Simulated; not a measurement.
# CH₉BOSSi₂: what the fields show

Input file:

```
crystal:
  periodic: [false, false, false]
  atoms:
    - { symbol: B, position_ang: [-0.6567, -1.9197, -0.7523] }
    - { symbol: O, position_ang: [-0.5197, -0.4358, -1.0133] }
    - { symbol: C, position_ang: [0.4035, 0.104, -0.1274] }
    - { symbol: Si, position_ang: [2.2154, 0.0796, -0.9012] }
    - { symbol: S, position_ang: [0.021, 1.839, 0.1942] }
    - { symbol: Si, position_ang: [-1.7425, 1.4263, 1.3735] }
    - { symbol: H, position_ang: [-1.5054, -2.2367, 0.0008] }
    - { symbol: H, position_ang: [-0.0003, -2.6487, -1.3417] }
    - { symbol: H, position_ang: [0.4996, -0.4056, 0.9144] }
    - { symbol: H, position_ang: [3.115, 0.6915, 0.0383] }
    - { symbol: H, position_ang: [2.525, -1.3239, -1.1334] }
    - { symbol: H, position_ang: [2.1317, 0.8194, -2.1496] }
    - { symbol: H, position_ang: [-2.7618, 0.7055, 0.5313] }
    - { symbol: H, position_ang: [-1.3993, 0.6008, 2.5549] }
    - { symbol: H, position_ang: [-2.3473, 2.6536, 1.841] }
basis:
  gaussian: { orbitals: "6-31G*" }
hamiltonian:
  xc: pbe0
relax:
  f_tol: 0.015
  max_steps: 40
output:
  orbitals: {}
```

Command:

```sh
dft run input.yaml --threads 2 --pin off --max-ram 3072MiB --backend cpu --events-out ev --progress --plain --runs-dir out
```

The fields are those of the relaxed geometry.

Level of theory: RKS PBE0/6-31G*.

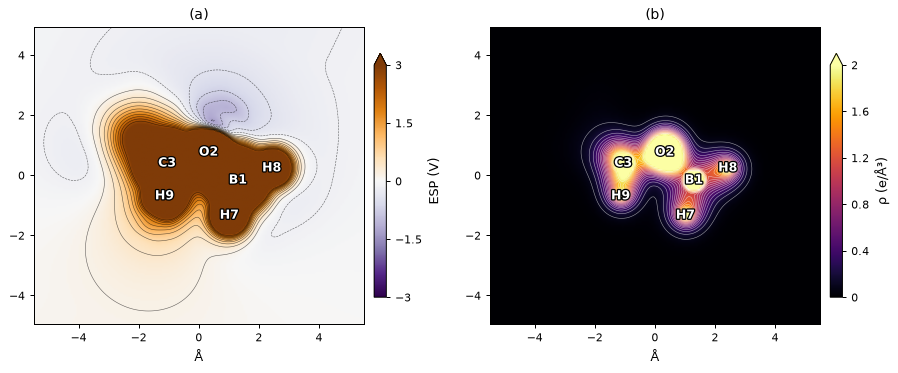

Figure 1. (a) electrostatic potential; (b) electron density on the plane of atoms H7, B1 and H8.

Question: Describe what can be read from this map.

Answer: The plane passes through B, O, C and H nuclei.
B–O (1.35 Å): the density is about 2.1 e/Å³ at the midpoint.
C–O (1.42 Å): ρ is about 2 e/Å³ halfway, with its minimum of 1.7 e/Å³ about 0.5 Å from C.
C–H (1.10 Å): ρ at the midpoint is about 2 e/Å³.
B–H (1.20 Å): ρ is about 1.2 e/Å³ halfway.
In this plane, outside the dense part of the molecule, the potential is most negative (−1.2 V) near O2.

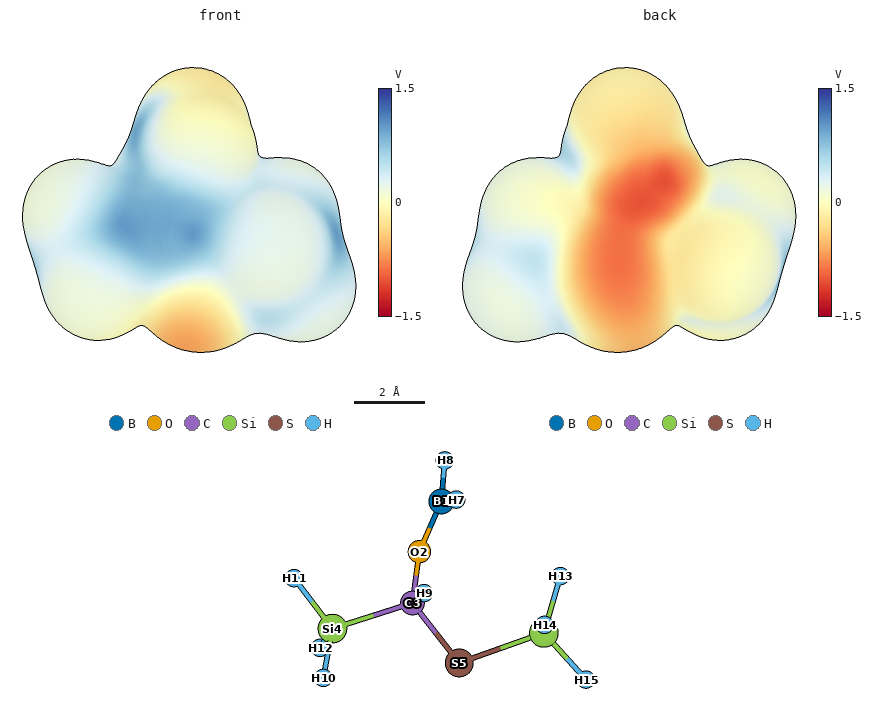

Figure 2. The molecular electrostatic potential painted on the density surface at 0.001 e/bohr³, seen from the front and from behind; red is negative and blue positive. The bare structure is drawn below in the same view.

Question: Describe the electrostatic potential map.

Answer: The most negative region (about −1.0 V) lies over O2, the most positive (about +1.0 V) over Si4, Si6 and H9. O2 is a likely acceptor of a hydrogen bond.

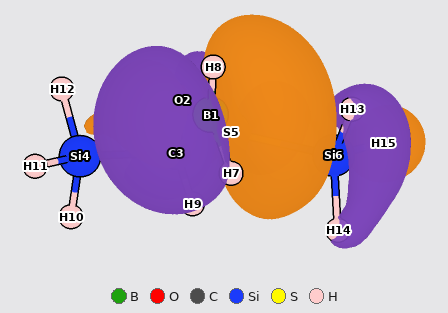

Figure 3. One frontier orbital at ±0.06 Å⁻³ᐟ² (orange and purple are the two phases), seen from one side.

Question: Which orbital is it: HOMO or LUMO?

Answer: The LUMO, at −0.40 eV. It lies mainly on B1 (about 50 %), O2 (about 15 %), Si6 (about 10 %) and H7 (about 5 %).

Run time: the PBE0/6-31G* relaxation behind this (15 atoms in its input) took 1.7 min on 2 threads of Arm Neoverse V1, with a peak memory of 0.32 GiB. The host was shared, so the time is rough. The program was a development build.
